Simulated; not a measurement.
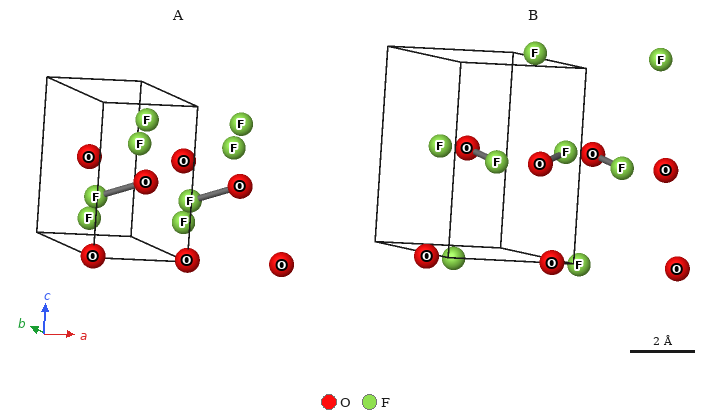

Two geometries of a crystal of OF$_{2}$ (built on the PbI2-166 type type), drawn at one scale. One is the start of a relaxation, the other its converged end. Style: ball-and-stick. Shown: the cell of the calculation, reduced to other axes, repeated 2 × 1 × 1 with one cell outlined, slightly off an axis. Lengths and directions refer to the drawn axes.

The calculation used DFT, PBEsol, plane waves, PAW. (plane-wave cutoff 420 eV; k-point mesh 8 × 8 × 4; occupations fermi dirac; smearing width 0.05 eV; no spin polarisation; cell and atoms relaxed; force threshold 0.01 eV/Å; at most 120 steps)

### Which one is relaxed?

Structure B is the relaxed one. Case: shaken. After 63 accepted moves (89 points after the start) the energy has fallen by 6.139 eV per cell of the calculation. The largest force component goes from 0.69 to 0.0026 eV/Å. Pressure: 0.69 GPa at the start and 0.02 GPa at the end. The line search rejected the trial steps at points 29, 32, 43, 45, 51, 53, 62, 74 and more of the run. At 17 points the geometry stayed and the basis and grid were re-selected for the new cell (energy shift of 0.128 eV per cell of the calculation at most each time). An F atom moves most relative to the cell: 1.26 Å along [−1 1 3]. By element the largest moves are F 1.26 Å, O 0.71 Å. The volume changes by +62.9 %, with a 2.972 → 3.954 Å (+33.1 %), b 4.985 → 5.105 Å (+2.4 %), c 5.174 → 6.538 Å (+26.4 %), α 100.2° → 103.8°, β 90.6° → 90.8°, γ 106.1° → 112.2°. Among the contacts that change: F–O 1.906 → 3.282 Å, F–O 1.938 → 3.290 Å, F–O 1.959 → 1.405 Å, F–O 1.933 → 1.405 Å. New bonds form: F–O (1.90 → 1.40 Å), F–O (1.91 → 1.40 Å), F–O (1.93 → 1.40 Å), F–O (1.96 → 1.40 Å). The space group (tolerance 0.01 Å) goes from P1 (No. 1) to P-1 (No. 2).

Limits of the set-up: layers or molecules are held without a dispersion correction, so their spacing is unreliable.

Run time: the PBEsol relaxation behind this (6 atoms in its input) took 19 min on 2 threads of Arm Neoverse V2, with a peak memory of 0.62 GiB. Command: `dft run input.yaml --threads 2 --pin off --max-ram 2211MiB --backend cpu --events-out ev --progress --plain --runs-dir out`. The host was shared, and the program was a development build.
